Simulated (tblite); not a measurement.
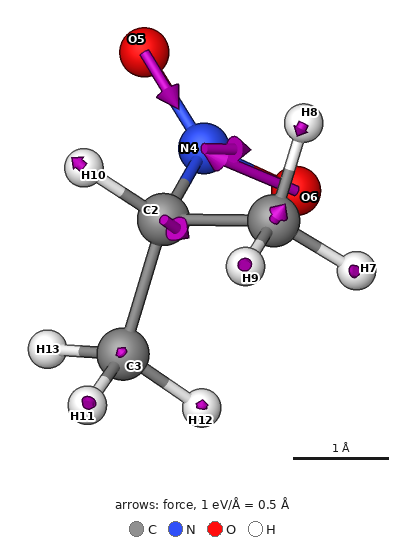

Starting geometry of C₃H₇NO₂ with the computed forces as purple arrows. The picture is a ball-and-stick view, seen from a free direction.

These are results of tblite 0.8.0, GFN2-xTB geometry optimisation, gas phase, not measurements. 

**What follows when this structure is relaxed?**

It isn't relaxed: the largest force vector, on an O atom, is 2.53 eV/Å. The final displacements have little in common with the starting forces (cosine between the two patterns 0.27). Over 33 geometry steps the energy falls by 2.35 kcal/mol. The largest move after the best rigid fit is that of an H atom, 0.083 Å. By element the largest moves are H 0.083 Å, O 0.077 Å, N 0.038 Å, C 0.020 Å. Some distances before and after: N–O 1.244 → 1.206 Å, C–N 1.513 → 1.486 Å, N–O 1.225 → 1.207 Å, C–C 1.536 → 1.523 Å. Among the angles between lasting bonds that change: C–C–H 112.6° → 109.8°, C–C–H 111.9° → 109.8°.
